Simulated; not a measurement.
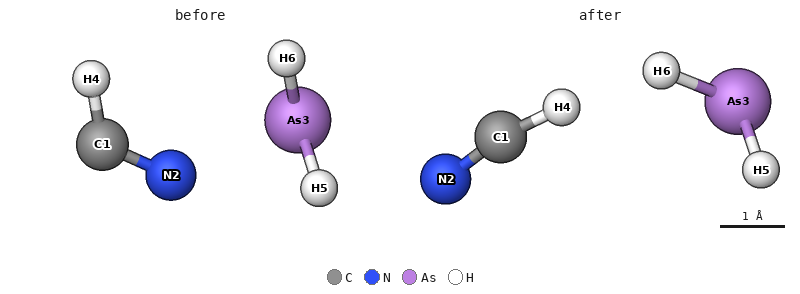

The structure of CH$_{3}$AsN (charge −1) before (left) and after (right) a relaxation, at one scale.

A ball-and-stick model, seen at a tilt.

The run was meant to prepare an end point of a later path (torsion) calculation, from a guessed geometry; whether the relaxed structure still is that end point isn't judged here.

Method: RKS PBE/def2-SVP.

Input file:
```yaml
crystal:
  periodic: [false, false, false]
  atoms:
    - { symbol: C, position_ang: [-0.65925, -1.57834, -0.43376] }
    - { symbol: "N", position_ang: [-0.7542, -0.40882, -0.77315] }
    - { symbol: As, position_ang: [-0.16251, 1.40258, 0.30111] }
    - { symbol: H, position_ang: [-0.25702, -1.95627, 0.54487] }
    - { symbol: H, position_ang: [0.84515, 1.66188, -0.79985] }
    - { symbol: H, position_ang: [0.98783, 0.87897, 1.16077] }
total_charge: -1
basis:
  gaussian: { orbitals: def2-SVP }
hamiltonian:
  xc: pbe
relax:
  f_tol: 0.015
  max_steps: 40
output:
  orbitals: {}
```

Run as
```bash
dft run input.yaml --threads 1 --pin off --max-ram 2048MiB --backend cpu --events-out ev --progress --plain --runs-dir out
```

Summarise the run.

The relaxation stopped without meeting its thresholds, so the last structure isn't shown to be converged. It used up its limit of 40 steps. The atom that moves furthest after the best rigid fit is N2 (1.99 Å). By element the largest moves are N 1.99 Å, H 1.20 Å, As 0.73 Å, C 0.14 Å. Near-neighbour distances that change, for instance: N2–As3 2.188 → 4.807 Å, As3–H6 1.529 → 1.587 Å, As3–H5 1.515 → 1.560 Å, C1–N2 1.221 → 1.201 Å. Bond angles that change, for instance: N2–C1–H4 126.3° → 168.0°. After 31 accepted moves (39 points after the start) the energy has fallen by 28.9 kcal/mol. The largest force component goes from 1.7 to 1.8 eV/Å. The line search rejected the trial steps at points 5, 9, 11, 17, 19, 23, 28, 31 of the run, counted from 0. Cost: 69 s on 1 thread of Arm Neoverse V2, with other jobs on the host, peak memory 0.14 GiB.

Limits of the set-up: the basis has no diffuse functions, which an anion needs.
